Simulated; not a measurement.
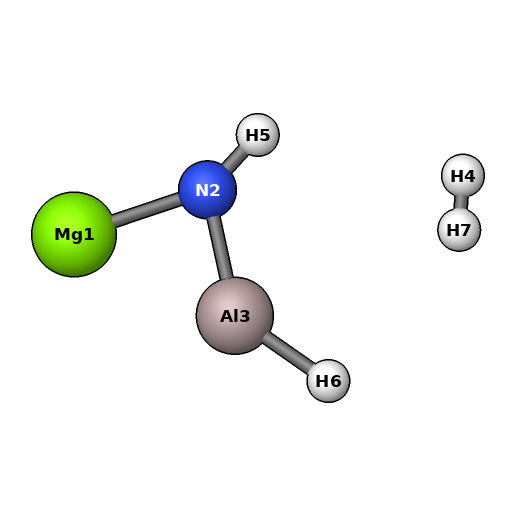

The questions are on Mulliken charges. The computed structure is the end point of a PBE0-D4/def2-TZVP optimisation. No frequency run is at hand to confirm it as a minimum. Method: RKS PBE0-D4/def2-TZVP.

**Which atom carries the highest charge (most positive or least negative)?**

Mg1 (0.28 e).

**And the lowest?**

N2 (−0.63 e).

List the Mulliken charges.

```
atom  value (e)
 Mg1       0.28
  N2      −0.63
 Al3       0.25
  H4      −0.01
  H5       0.18
  H6      −0.09
  H7       0.01
```

Mulliken values depend strongly on the basis set and can even reverse the polarity of a bond.

The PBE0-D4/def2-TZVP run behind this (7 atoms in its input) took 61 s of wall time on 2 threads of Arm Neoverse V1. The host was shared, and the program was a development build.
